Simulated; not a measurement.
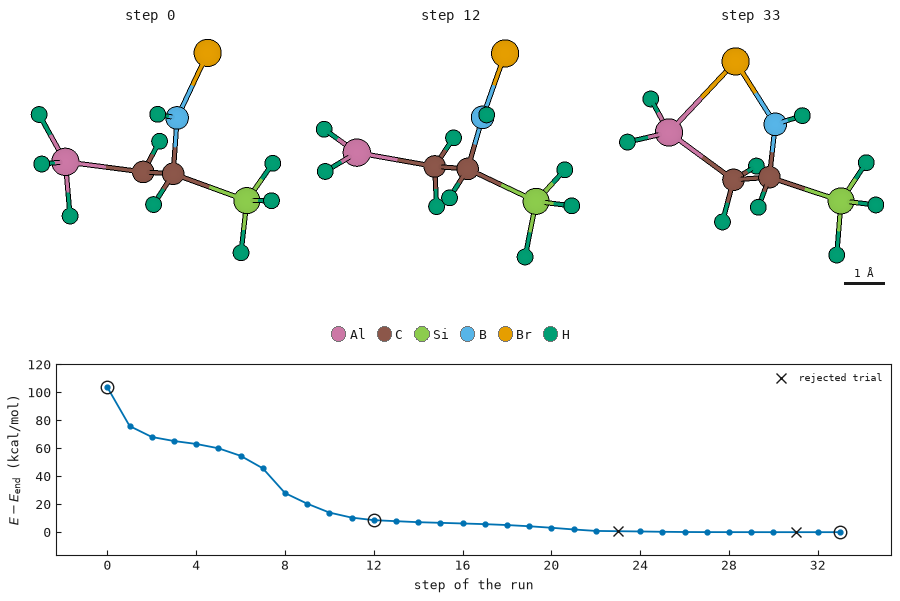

Frames of a relaxation of C$_{2}$H$_{9}$AlBBrSi, marked on the history of the run. Style: ball-and-stick. Shown at a tilt.

The run was meant to prepare an end point of a later path (hydrogen shift) calculation, from a guessed geometry; whether the relaxed structure still is that end point isn't judged here.

Level of theory: UKS PBE/def2-SVP. (collinear spin; force threshold 0.02 eV/Å; at most 50 steps)

### What happens along the run?

The Br atom moves most after the best rigid fit: 1.84 Å. By element the largest moves are Br 1.84 Å, H 1.39 Å, Al 0.74 Å, C 0.34 Å, B 0.19 Å, Si 0.16 Å. Some distances before and after: Al–Br 4.594 → 2.745 Å, Al–H 1.540 → 2.630 Å, C–H 2.199 → 1.112 Å, H–Si 1.432 → 1.506 Å. New bonds form: Al–Br (4.59 → 2.74 Å), C–H (2.20 → 1.11 Å). Bonds break: Al–H (1.54 → 2.63 Å). Bond angles that change, for instance: C–B–H 117.7° → 127.6°, H–Al–H 111.9° → 120.0°, C–Si–H 105.8° → 112.4°. Among other motions, torsion angles change about B–C by about 60°, C–C by about 35°. After 31 accepted moves (33 points after the start) the energy has fallen by 103.6 kcal/mol. Largest force component: 4.3 eV/Å at the start, 0.018 eV/Å at the end. The line search rejected the trial steps at points 23, 31 of the run, counted from 0. From step 0 to 12: an H atom moves most (1.68 Å), energy −95.0 kcal/mol. From step 12 to 33: the Br atom moves most (1.79 Å), energy −8.60 kcal/mol.

Timing: the PBE/def2-SVP relaxation behind this (15 atoms in its input) took 4.5 min on 4 threads of Arm Neoverse N1. Command: `dft run input.yaml --threads 4 --pin off --max-ram 5120MiB --backend cpu --events-out ev --progress --plain --runs-dir out`. The host was shared, and the program was a development build.
